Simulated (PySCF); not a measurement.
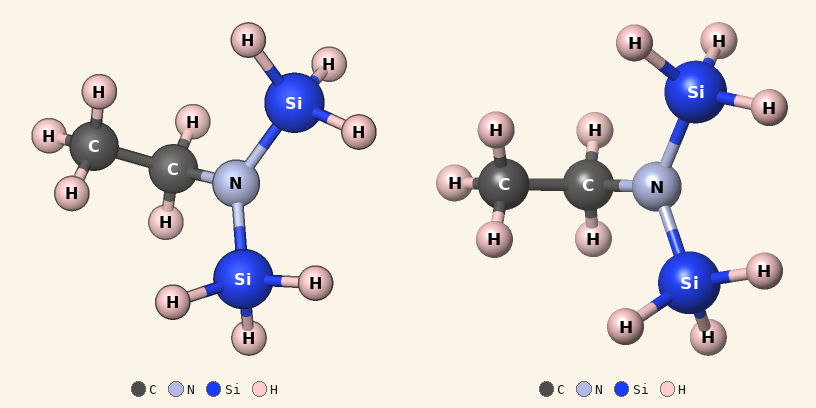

Both panels show the same species.

The geometry was computed by an optimisation with PBE0-D3(BJ)/def2-SVP. No frequency run is at hand to confirm it as a minimum.

Describe the molecule.

The molecule is C₂H₁₁NSi₂. SMILES: `CCN([SiH3])[SiH3]`. It has no ring. Among its groups: Si–H bond, Si–N bond. Coordination: 2 C tetrahedral; 1 N trigonal planar; 2 Si tetrahedral.

Cost: the PBE0-D3(BJ)/def2-SVP geometry optimisation behind this (16 atoms in its input) took 66 s of wall time on one thread (processor not recorded).
